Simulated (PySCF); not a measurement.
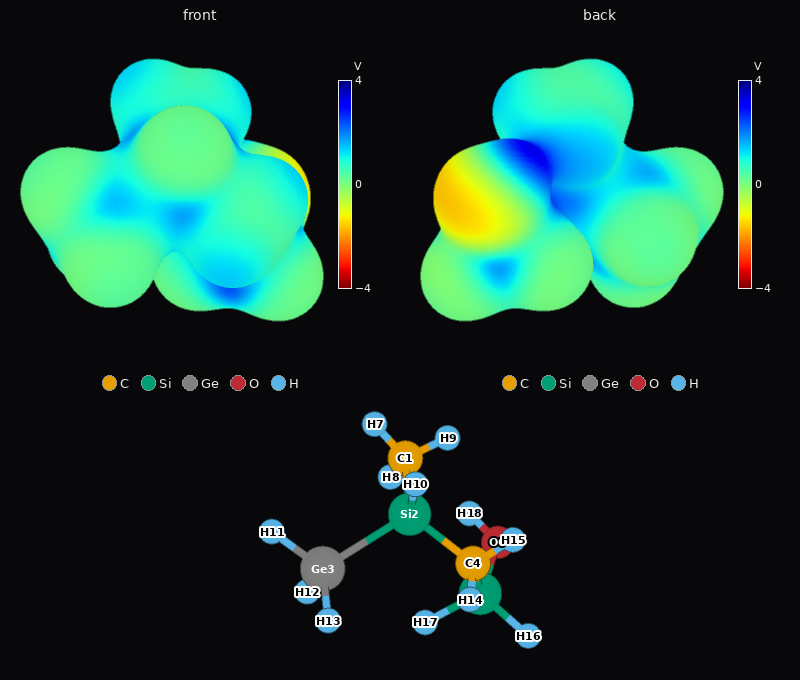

C$_{2}$H$_{12}$GeOSi$_{2}$. The molecular electrostatic potential painted on the density surface at 0.004 e/bohr³, seen from the front and from behind; the colour scale runs from red (negative) to blue (positive). The bare structure is drawn below in the same view.

Geometry: PBE0-D3(BJ)/def2-SVP.

All numbers below come from B3LYP/def2-SVPD, SCF density, gas phase in PySCF.

```xyz
18

C     0.1207    1.9585   -0.1123
Si    0.5363    0.3273   -0.9722
Ge    2.4482   -0.6563    0.0610
C    -0.9254   -0.8629   -0.8965
Si   -1.7096   -1.0725    0.7944
O    -2.4979    0.3157    1.2807
H     0.8782    2.7233   -0.3415
H     0.1008    1.8408    0.9834
H    -0.8582    2.3382   -0.4465
H     0.8869    0.6128   -2.4013
H     3.7208    0.1684   -0.2203
H     2.2781   -0.7421    1.5917
H     2.6870   -2.0863   -0.4657
H    -0.5963   -1.8537   -1.2572
H    -1.7089   -0.5126   -1.5917
H    -2.7603   -2.1270    0.7605
H    -0.6465   -1.4618    1.7780
H    -1.9556    1.0852    1.4721
```

### Which sites attract a positive test charge, and which a negative one?

A positive charge is drawn to the negative regions and a negative charge to the positive ones. The most negative region (about −1.6 V, or −37 kcal/mol for a unit charge) lies over O6, the most positive (about +3.1 V, or +71 kcal/mol for a unit charge) over H18. O6 is a likely acceptor of a hydrogen bond.

Cost: the TDDFT B3LYP/def2-SVPD run behind this (18 atoms in its input) needed 7.7 min on one thread of Arm Neoverse V1, with a peak memory of 1.2 GiB. The host was shared, so the time is rough.
